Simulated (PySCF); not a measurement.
NMR shielding calculation of C5H8GeNO2 (charge −1)

The run: NMR shielding calculation of C5H8GeNO2, charge −1. Method and program: GIAO PBE0/pcSseg-1 NMR shielding, non-relativistic, gas phase (PySCF 2.14.0).

The geometry comes from this level: PBE0-D3(BJ)/ma-def2-SVP. Figures and captions count atoms from 1; the log counts them from 0 in places.

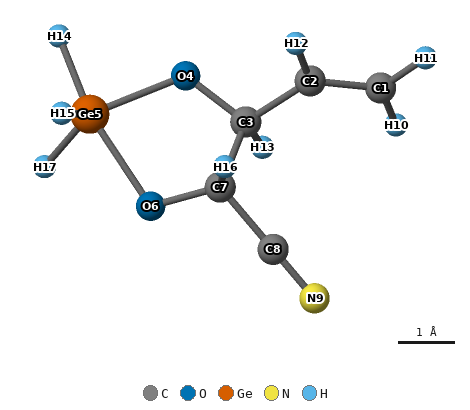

The structure (ball-and-stick view, seen at a tilt; atoms are numbered from 1 in the order of the input). Sticks mark near contacts.

Input file
```
{"job": {"kind": "nmr", "xc": "PBE0", "basis": "pcSseg-1", "pop": false}, "charge": -1, "multiplicity": 1}
C      2.089790    -0.874812    -1.432025
C      1.483033    -0.071644    -0.553242
C      0.015385     0.208957    -0.503468
O     -0.224395     1.544816    -0.264635
Ge    -1.690493     2.024513     0.828247
O     -1.878549    -0.000452     0.904095
C     -0.690782    -0.590839     0.650156
C     -0.824810    -2.014401     0.270192
N     -0.934528    -3.128363    -0.034458
H      1.523151    -1.378986    -2.221893
H      3.165556    -1.068677    -1.387322
H      2.065915     0.429203     0.230730
H     -0.455594    -0.121895    -1.455039
H     -1.337965     3.544478     0.475882
H     -1.446486     2.043917     2.373733
H      0.007531    -0.582917     1.528529
H     -3.201616     2.010520     0.432380
```

The first line tells a small driver script what to run in PySCF; the rest is the geometry in Å.

Command:
```bash
OMP_NUM_THREADS=1 python <driver script> task.json out
```

The program's output
```
coarse grid: 68576 points
cycle   1  E = -2476.3132887235  dE =  4.811e-01  |g| = 1.365e+00  |ddm| = 3.932e+00
cycle   2  E = -2475.7101200582  dE =  6.032e-01  |g| = 2.208e+00  |ddm| = 3.684e+00
cycle   3  E = -2476.5539247115  dE = -8.438e-01  |g| = 3.523e-01  |ddm| = 2.927e+00
cycle   4  E = -2476.5733986305  dE = -1.947e-02  |g| = 1.286e-01  |ddm| = 3.422e-01
cycle   5  E = -2476.5747737714  dE = -1.375e-03  |g| = 8.642e-02  |ddm| = 1.328e-01
cycle   6  E = -2476.5763234184  dE = -1.550e-03  |g| = 9.934e-03  |ddm| = 6.641e-02
cycle   7  E = -2476.5763408983  dE = -1.748e-05  |g| = 3.006e-03  |ddm| = 1.229e-02
cycle   8  E = -2476.5763424526  dE = -1.554e-06  |g| = 1.441e-03  |ddm| = 4.209e-03
final grid: 145464 points
cycle   9  E = -2476.5763514457  dE =  7.848e-07  |g| = 2.587e-03  |ddm| = 4.212e-03
cycle  10  E = -2476.5763482947  dE =  3.151e-06  |g| = 4.901e-03  |ddm| = 6.697e-03
cycle  11  E = -2476.5763526607  dE = -4.366e-06  |g| = 1.968e-04  |ddm| = 4.418e-03
cycle  12  E = -2476.5763526684  dE = -7.700e-09  |g| = 3.582e-05  |ddm| = 1.843e-04
cycle  13  E = -2476.5763526686  dE = -2.310e-10  |g| = 1.588e-05  |ddm| = 3.650e-05
```

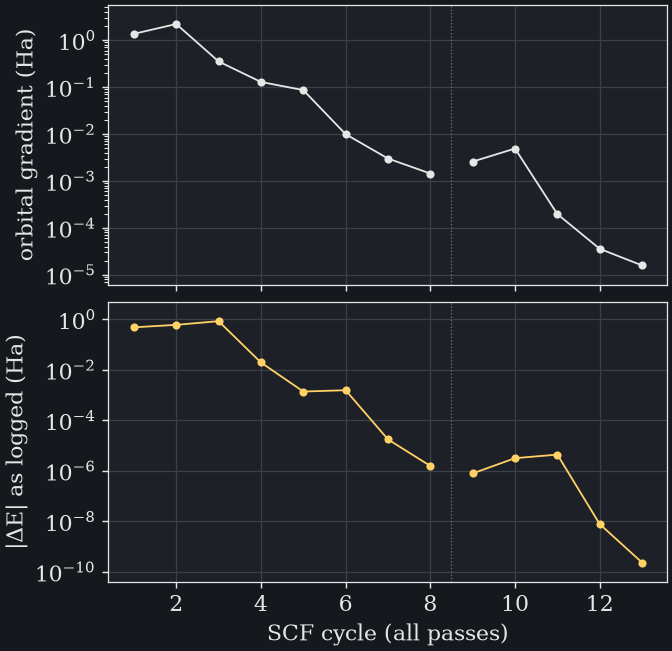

Convergence of the self-consistent field: orbital gradient and size of the energy change against the SCF cycle. The dotted line marks the change from a coarse to the final integration grid. The first 8 cycles use a coarse grid, the final grid takes over at cycle 9, and the field converges after 13 cycles in all.

```
converged SCF energy = -2476.5763526686

GIAO shielding tensors (ppm)
atom      isotropic    diamagn.    paramagn.     s11        s22        s33       span
  0 C       69.457     254.936    -185.479    -43.376     91.883    159.864    203.240
  1 C       24.305     255.238    -230.933   -100.145     35.713    137.347    237.491
  2 C      105.263     242.472    -137.209     92.424    106.521    116.845     24.421
  3 O      271.718     400.702    -128.983    201.504    280.263    333.389    131.885
  4 Ge    1495.982    2749.274   -1253.292   1360.872   1412.241   1714.833    353.961
  5 O      255.400     400.486    -145.086    147.844    280.852    337.503    189.659
  6 C      113.729     246.069    -132.341     86.904    102.458    151.824     64.920
  7 C       52.386     261.248    -208.861    -69.912    -63.244    290.316    360.228
  8 N      -21.999     342.693    -364.692   -181.638   -166.805    282.446    464.084
  9 H       26.114      32.075      -5.961     22.530     25.249     30.563      8.033
 10 H       26.469      29.202      -2.734     23.263     25.573     30.570      7.307
 11 H       25.355      31.938      -6.583     22.191     24.956     28.919      6.728
 12 H       28.182      32.375      -4.193     24.186     26.444     33.916      9.730
 13 H       26.360      27.266      -0.906     18.982     22.831     37.267     18.286
 14 H       26.131      27.448      -1.317     19.071     22.682     36.641     17.570
 15 H       27.867      30.649      -2.781     24.630     26.029     32.943      8.313
 16 H       25.930      27.199      -1.269     18.311     23.136     36.344     18.033
```

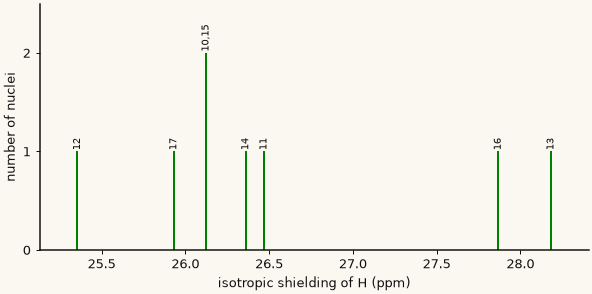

Isotropic shieldings of the hydrogen nuclei in this fixed geometry, labelled by atom number; shielding grows to the right, so chemical shift grows to the left. The least shielded is H12 (25.4 ppm), the most shielded H13 (28.2 ppm).

Results in brief

| quantity | value |
| --- | --- |
| outcome | converged |
| total energy | −2476.576353 hartree |
| HOMO | −2.74 eV |
| LUMO | 3.38 eV |
| isotropic shielding, C | 24.3 to 113.7 ppm |
| isotropic shielding, O | 255.4 to 271.7 ppm |
| isotropic shielding, Ge | 1496.0 ppm |
| isotropic shielding, N | −22.0 ppm |
| isotropic shielding, H | 25.4 to 28.2 ppm |
| hardware | 1 CPU thread, shared host |
| wall time | 37 s |
| peak memory | 1.3 GiB |

Remarks

Spin–orbit coupling is left out, which matters for the heavy atoms.

Hardware: one thread of Arm Neoverse V1. The machine was shared with other jobs.
